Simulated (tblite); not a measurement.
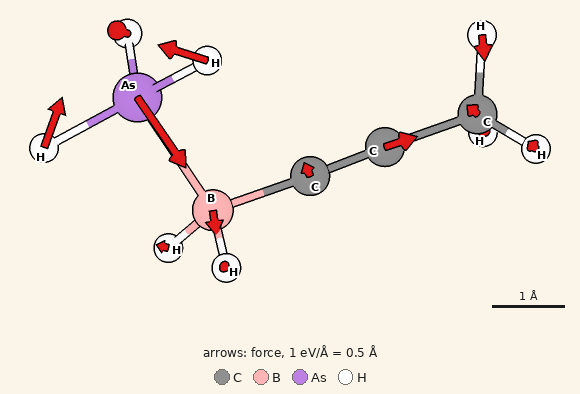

Starting geometry of C3H8AsB with the computed forces as red arrows. The picture is a ball-and-stick view, seen at a tilt.

All numbers below come from GFN2-xTB geometry optimisation, gas phase (tblite). 

Question: Is this structure relaxed? If not, where do the atoms go?

Answer: It isn't relaxed: the largest force vector, on the As atom, is 2.62 eV/Å. The final displacements follow the starting forces only in part (cosine between the two patterns 0.54). The atom that moves furthest after the best rigid fit is an H atom (0.87 Å). Largest moves by element: H 0.87 Å, B 0.43 Å, As 0.25 Å, C 0.15 Å. Near-neighbour distances that change, for instance: As–B 2.037 → 2.190 Å, As–H 1.560 → 1.484 Å, As–H 1.562 → 1.505 Å, C–H 1.117 → 1.091 Å. Bond angles that change, for instance: B–As–H 101.5° → 140.1°, H–As–H 116.3° → 92.2°, H–As–H 116.7° → 92.9°. After 64 geometry steps the energy has fallen by 1.393 eV.

Cost: the GFN2-xTB geometry optimisation behind this (13 atoms in its input) needed 0.26 s on one thread of Arm Neoverse V2, with a peak memory of 0.18 GiB. The host was shared, so the time is rough.
